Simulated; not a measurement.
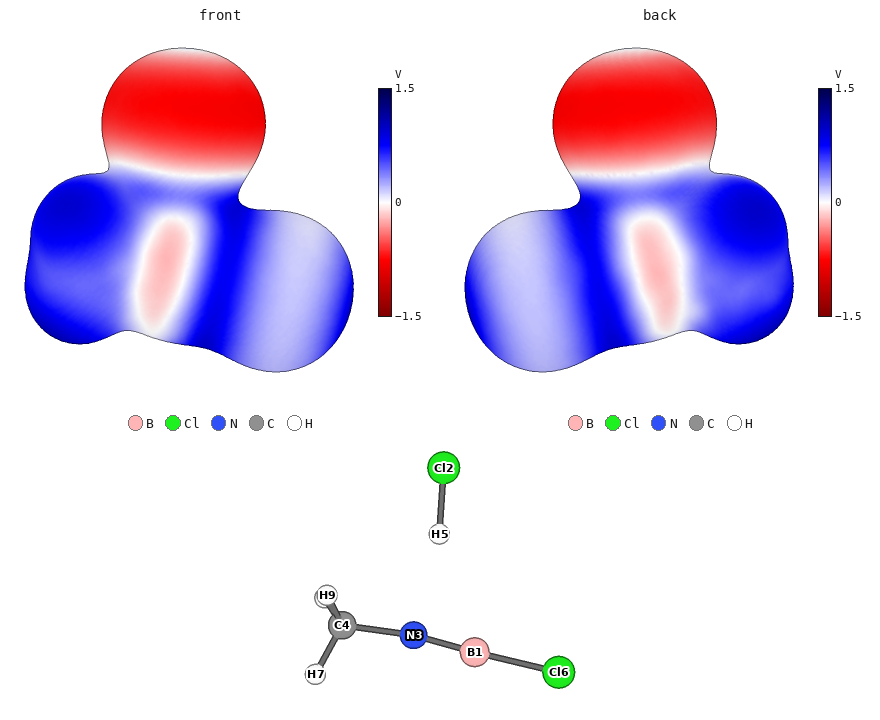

The picture shows: CH3BClN···HCl. The electrostatic potential painted on the density surface at 0.002 e/bohr³, seen from the front and from behind; red is negative and blue positive. The bare structure is drawn below in the same view.

The product side of a reaction path; geometry: PBE0-D4/def2-TZVP.

Theory: RKS PBE0-D4/def2-TZVPP.

Input

```
crystal:
  periodic: [false, false, false]
  atoms:
    - {symbol: B, position_ang: [-0.812809, -0.355807, 1.383217]}
    - {symbol: Cl, position_ang: [-0.427399, -2.116537, -1.795212]}
    - {symbol: N, position_ang: [-0.110111, 0.223641, 0.543124]}
    - {symbol: C, position_ang: [0.709722, 1.016810, -0.282547]}
    - {symbol: H, position_ang: [-0.390693, -1.283709, -0.799870]}
    - {symbol: Cl, position_ang: [-1.779153, -1.192910, 2.485937]}
    - {symbol: H, position_ang: [1.038010, 1.915098, 0.246994]}
    - {symbol: H, position_ang: [0.173353, 1.329297, -1.182920]}
    - {symbol: H, position_ang: [1.598979, 0.464216, -0.598623]}
basis:
  gaussian: {orbitals: def2-TZVPP}
hamiltonian: {xc: pbe0, dispersion: d4}
output: {orbitals: {seedname: orbitals}}
```

Launched as:

```sh
dft run in.yaml --threads 4 --pin off --events-out ev --progress --plain --max-ram 9574MiB
```

Where is the surface potential most negative and most positive?

Answer. The most negative region (about −0.8 V) lies over Cl2, the most positive (about +1.0 V) over H7. Cl6 shows a σ-hole: about +1.0 V at the tip opposite its bond, against about +0.2 V on its flanks.

Time and hardware: the PBE0-D4/def2-TZVPP run behind this (9 atoms in its input) took 8 s on 4 threads of Intel Xeon at 2.5 GHz. The host was shared, and the program was a development build.
